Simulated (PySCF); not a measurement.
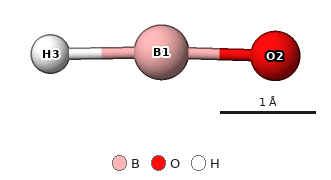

The structure as given in the input (ball-and-stick view, seen on its broad side; atoms are numbered from 1 in the order of the input).

## Geometry relaxation, with input and output: BHO

- system: BHO
- method: RKS PBE0-D4/def2-TZVP, density fitting (PySCF 2.14.0)

The program's output:
```
relax step 1: E = -2738.259905 eV, largest force component 0.2380 eV/A
relax step 2: E = -2738.262704 eV, largest force component 0.0201 eV/A
relax step 3: E = -2738.001943 eV, largest force component 2.2478 eV/A
relax step 4: E = -2738.244374 eV, largest force component 0.3692 eV/A
relax step 5: E = -2738.254123 eV, largest force component 0.7875 eV/A
relax step 6: E = -2738.261011 eV, largest force component 0.1237 eV/A
relax step 7: E = -2738.262371 eV, largest force component 0.1035 eV/A
relax step 8: E = -2738.262719 eV, largest force component 0.0238 eV/A
relax step 9: E = -2738.262738 eV, largest force component 0.0042 eV/A
```

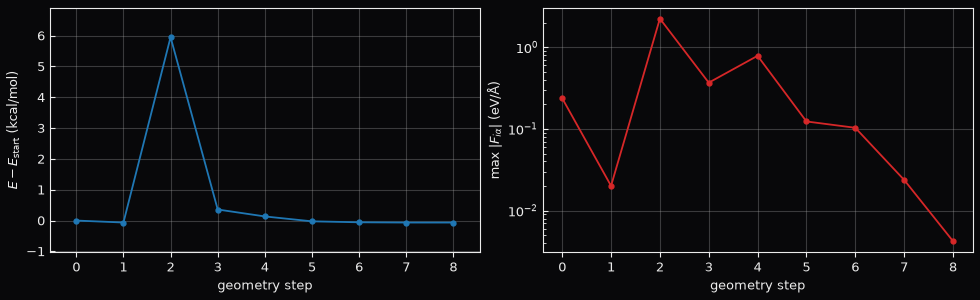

Progress of the relaxation, step by step (the first geometry is step 0 here and step 1 in the log).

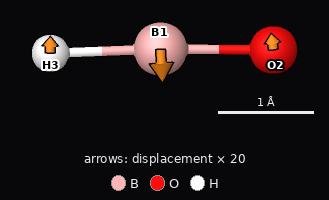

The starting structure with the displacements as orange arrows, magnified 20 times (ball-and-stick view, seen on its broad side). The two geometries are laid on each other by the best rigid fit. The energy falls by 0.07 kcal/mol in 8 geometry steps. The largest force component goes from 0.24 to 0.0042 eV/Å. The largest move after the best rigid fit is that of B1, 0.019 Å. Largest moves by element: B 0.019 Å, H 0.009 Å, O 0.009 Å. Among the angles that change: O2–B1–H3 177.3° → 180.0°. (Atoms are counted from 1 in the order of the input.)

```
Total energy -2738.262738 eV, <S^2> 0.0000
```

Trajectory as extended XYZ (Å, eV, eV/Å), 9 frames, from step=1 to step=9:
```
3
Properties=species:S:1:pos:R:3:forces:R:3 step=1 energy=-2738.25990
B    -0.8552    1.1626   -0.6465   -0.2097  -0.0940  -0.2380
O    -1.2694    0.2902   -1.3600    0.1444   0.1312   0.1880
H    -0.4877    2.0490    0.0263    0.0653  -0.0373   0.0505
3
Properties=species:S:1:pos:R:3:forces:R:3 step=2 energy=-2738.26270
B    -0.8663    1.1729   -0.6537   -0.0201  -0.0033   0.0007
O    -1.2647    0.2835   -1.3509    0.0160   0.0160   0.0113
H    -0.4817    2.0447    0.0307    0.0039  -0.0124  -0.0114
3
Properties=species:S:1:pos:R:3:forces:R:3 step=3 energy=-2738.00194
B    -1.0008    1.1379   -0.5309    1.1103  -0.6158  -2.2478
O    -1.2021    0.3027   -1.4045   -0.2440   1.2152   1.9553
H    -0.4123    2.0635   -0.0286   -0.8660  -0.5998   0.2921
3
Properties=species:S:1:pos:R:3:forces:R:3 step=4 energy=-2738.24437
B    -0.9062    1.1639   -0.6162    0.3692   0.1448  -0.2757
O    -1.2562    0.2892   -1.3563   -0.1736  -0.0544   0.1477
H    -0.4527    2.0510    0.0083   -0.1958  -0.0904   0.1277
3
Properties=species:S:1:pos:R:3:forces:R:3 step=5 energy=-2738.25412
B    -0.8792    1.1721   -0.6406   -0.1277  -0.6673  -0.7118
O    -1.1513    0.3010   -1.4358    0.2073   0.7875   0.7675
H    -0.5855    2.0308    0.1108   -0.0800  -0.1202  -0.0558
3
Properties=species:S:1:pos:R:3:forces:R:3 step=6 energy=-2738.26101
B    -0.8602    1.1756   -0.6593   -0.0836   0.0169   0.1157
O    -1.2905    0.3325   -1.3950    0.0769   0.0641   0.0081
H    -0.4698    1.9970    0.0889    0.0066  -0.0814  -0.1237
3
Properties=species:S:1:pos:R:3:forces:R:3 step=7 energy=-2738.26237
B    -0.8707    1.1744   -0.6485   -0.0297  -0.0689  -0.0579
O    -1.2634    0.2789   -1.3398   -0.0157  -0.0342  -0.0238
H    -0.4874    2.0481    0.0245    0.0451   0.1035   0.0822
3
Properties=species:S:1:pos:R:3:forces:R:3 step=8 energy=-2738.26272
B    -0.8730    1.1743   -0.6469    0.0011  -0.0169  -0.0238
O    -1.2656    0.2727   -1.3312   -0.0011   0.0080   0.0117
H    -0.4857    2.0573    0.0197   -0.0002   0.0092   0.0126
3
Properties=species:S:1:pos:R:3:forces:R:3 step=9 energy=-2738.26274
B    -0.8732    1.1761   -0.6459    0.0018   0.0042   0.0022
O    -1.2679    0.2768   -1.3317   -0.0021  -0.0038  -0.0022
H    -0.4867    2.0566    0.0253    0.0000   0.0000   0.0005
```

The run was set up as follows.

Input:
```python
import json, numpy as np
from pyscf import gto, scf, dft, mp, cc
EV, BOHR = 27.211386245988, 0.529177210903
mol = gto.M(atom="""
B -0.855186 1.162565 -0.646510
O -1.269450 0.290156 -1.360044
H -0.487696 2.048970 0.026344
""", basis="def2-tzvp", charge=0, spin=0, max_memory=7225, verbose=0)
def mean_field(mol, dm=None):
    mf = dft.RKS(mol, xc="pbe0").density_fit()
    mf.conv_tol = 1e-9; mf.grids.level = 4
    mf.kernel(dm0=dm)
    if not mf.converged: mf = mf.newton().run(mf.mo_coeff, mf.mo_occ)
    assert mf.converged
    return mf
def d4(mol):
    from pyscf.dispersion.dftd4 import DFTD4Dispersion
    real = gto.M(atom=[(mol.atom_pure_symbol(i), mol.atom_coord(i)) for i in range(3)], unit='B', charge=mol.charge, spin=None, basis='def2-svp', verbose=0)
    r = DFTD4Dispersion(real, xc="pbe0", atm=True).get_dispersion(grad=True); return r["energy"], r["gradient"]
def energy_and_gradient(mol, dm=None):
    mf = mean_field(mol, dm); e, g = d4(mol)
    return mf, (mf.e_tot + e) * EV, (mf.nuc_grad_method().kernel()[:3] + g) * EV / BOHR
out = {}
# rational-function steps on a BFGS-updated Hessian; the first Hessian (eV/A^2) comes from GFN2-xTB
H = np.load("h0.npy"); x = mol.atom_coords(unit="A").ravel(); dm = old = None; trust = 0.2; steps = []
for it in range(90):
    mol.set_geom_(x.reshape(-1, 3), unit="A"); mf, e, g = energy_and_gradient(mol, dm); g = g.ravel(); dm = mf.make_rdm1()
    print(f"relax step {it + 1}: E = {e:.6f} eV, largest force component {abs(g).max():.4f} eV/A", flush=True); steps.append([e, x.reshape(-1, 3).tolist(), (-g).reshape(-1, 3).tolist()])
    if abs(g).max() < 0.008: out['converged'] = True; break
    if old is not None:
        s, z = x - old[0], g - old[1]
        if s @ z > 1e-8: H = H + np.outer(z, z) / (s @ z) - np.outer(H @ s, H @ s) / (s @ H @ s)
        trust = max(0.03, trust / 2) if e > old[2] + 1e-4 else min(0.35, trust * 1.3)
    w, V = np.linalg.eigh(H); w = np.maximum(abs(w), 0.08); f = V.T @ g; M = np.diag(np.append(w, 0.0)); M[-1, :-1] = M[:-1, -1] = f
    dx = V @ (-f / (w - np.linalg.eigvalsh(M)[0])); big = np.linalg.norm(dx.reshape(-1, 3), axis=1).max(); dx *= min(1, trust / big)
    old = (x, g, e); x = x + dx
out.update(energy=e, forces=steps[-1][2], positions=steps[-1][1], steps=steps)
out['s2'] = mf.spin_square()[0]; out['nelec'] = mol.nelec
print(f"Total energy {out['energy']:.6f} eV, <S^2> {out['s2']:.4f}")
json.dump(out, open("out.json", "w"), default=float)
```

Command:
```bash
OMP_NUM_THREADS=4 python run.py
```

Key numbers:

```csv
quantity,value
outcome,converged
total energy,−2738.2627 eV
largest force (length of the vector) at the end,0.005 eV/Å
hardware,"4 threads of Arm Neoverse N1, 23 GiB of memory available, shared host"
wall time,14 s (CPU time 43 s)
peak memory,0.68 GiB
```
